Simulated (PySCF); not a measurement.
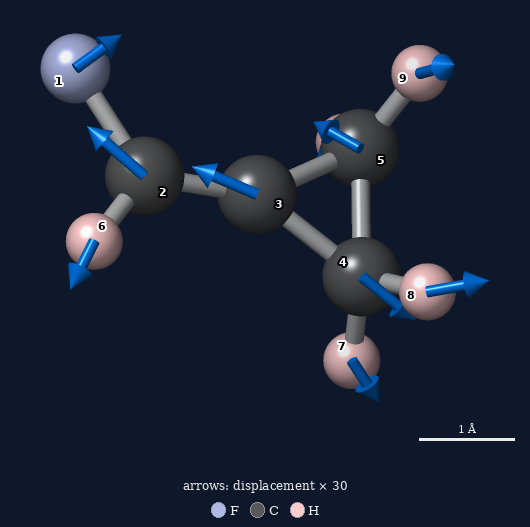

A relaxation of C4H5F. The starting structure is drawn; blue arrows show the displacements, 30 times their true length. The two geometries are superimposed by the best rigid fit.

The picture is a ball-and-stick view, seen at a tilt.

The start comes from GFN2-xTB. Its atoms were then displaced at random by about 0.01 Å.

These are results of PySCF 2.14.0, density-fitted response routines, PBE0-D3(BJ)/def2-SVP geometry optimisation, gas phase, not measurements. 

> Describe the change and its energy.

The energy falls by 2.18 kcal/mol in 12 geometry steps. A C atom moves most after the best rigid fit: 0.027 Å. By element the largest moves are C 0.027 Å, H 0.025 Å, F 0.021 Å. Near-neighbour distances that change, for instance: C–C 1.413 → 1.462 Å, C–C 1.498 → 1.523 Å, C–H 1.072 → 1.096 Å, C–F 1.357 → 1.334 Å. Among the angles between lasting bonds that change: F–C–H 110.1° → 112.8°, C–C–H 120.8° → 118.1°, H–C–H 112.1° → 114.2°. Cost: 29 s on 1 thread of Arm Neoverse V2 (shared host).
